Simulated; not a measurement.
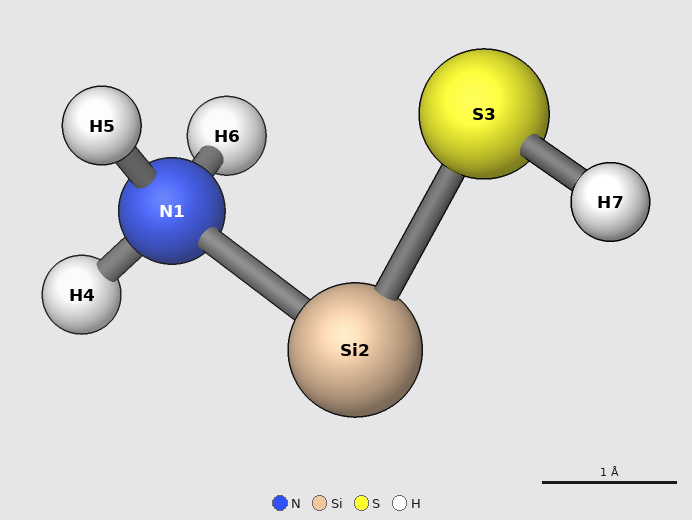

Orthographic view with a scale bar. The species has charge +1 and is a spin singlet. The geometry was computed by an optimisation with PBE0-D4/def2-TZVP. No frequency run is at hand to confirm it as a minimum.

Reconstruct the coordinates (Å) as seen: x to the right, y up, z towards the viewer, origin at the mean of the atomic positions.

```xyz
7
H4NSSi
N   -0.89  -0.05  -0.61
Si   0.49  -1.09   0.40
S    1.45   0.68   0.97
H   -1.56  -0.67  -1.05
H   -1.41   0.59  -0.02
H   -0.48   0.52  -1.36
H    2.40   0.02   1.67
```

The PBE0-D4/def2-TZVP run behind this (7 atoms in its input) needed 13 s on 2 threads of AMD EPYC 7R43. The host was shared, so the time is rough. The program was a development build.
